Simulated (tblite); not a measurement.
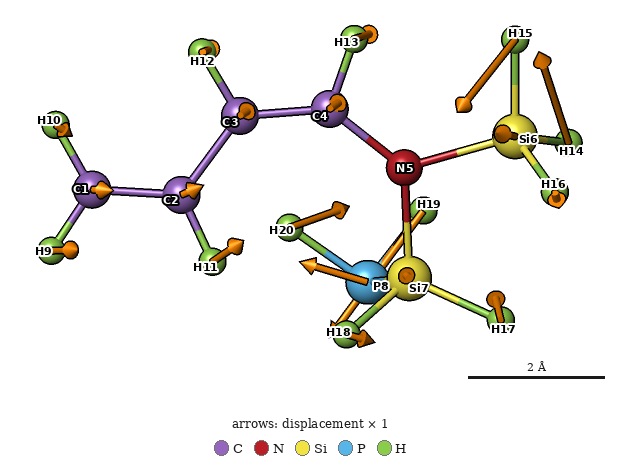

This is a relaxation of C$_{4}$H$_{12}$NPSi$_{2}$. The starting structure is drawn; orange arrows show the displacements, at their true length. The two geometries are superimposed by the best rigid fit.

The picture is a ball-and-stick view, seen at a tilt.

Theory: GFN2-xTB geometry optimisation, gas phase in tblite. 

> Atoms of which element are displaced furthest, and by how much?

Hydrogen: up to 2.35 Å, against 1.08 Å for phosphorus.

> What happened in the run?

H19 moves most after the best rigid fit: 2.35 Å. Largest moves by element: H 2.35 Å, P 1.08 Å, Si 0.75 Å, C 0.56 Å, N 0.13 Å. Near-neighbour distances that change, for instance: Si6–Si7 2.733 → 3.082 Å, Si6–H14 1.493 → 1.465 Å, P8–H20 1.413 → 1.385 Å, N5–Si6 1.719 → 1.746 Å. Among the angles between lasting bonds that change: Si6–N5–Si7 105.4° → 124.2°, C3–C4–N5 137.0° → 127.3°, C4–N5–Si6 124.2° → 114.6°. Groups turn about Si7–P8 by about 120°, N5–Si6 by about 65°, N5–Si7 by about 55°. After 267 geometry steps the energy has fallen by 12.0 kcal/mol.

Cost: the GFN2-xTB geometry optimisation behind this (20 atoms in its input) took 5 s on one thread of Arm Neoverse N1, with a peak memory of 0.18 GiB. The host was shared with other jobs, which can slow a run.
